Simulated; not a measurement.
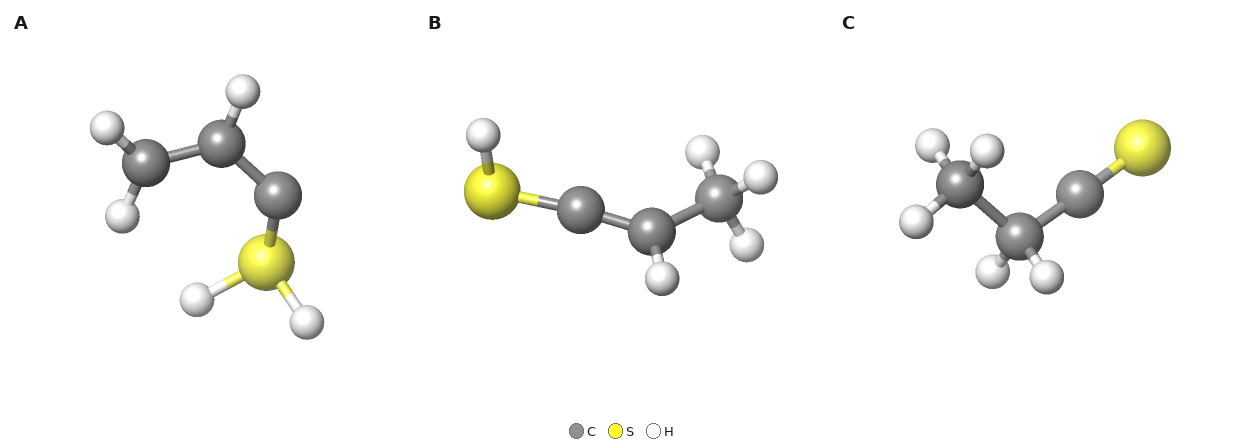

3 stationary structures of one formula. Charge +1, singlet. Geometries: PBE0-D4/def2-TZVP. Electronic energies: RHF-CCSD(T) (frozen core)/def2-TZVPP, without zero-point energy. No frequency run is at hand to confirm each as a minimum. Each is one conformer, not always the lowest.

### Which is lowest in energy, and by how much?

C is lowest; B lies 0.930 eV above it, A lies 3.727 eV above it.

Cost: 3 timed runs behind this (CCSD(T)/def2-TZVPP; inputs of 9 atoms) took 62 to 73 s of wall time each, on 2 threads of Arm Neoverse V2. The hosts were shared with other jobs. The program was a development build.
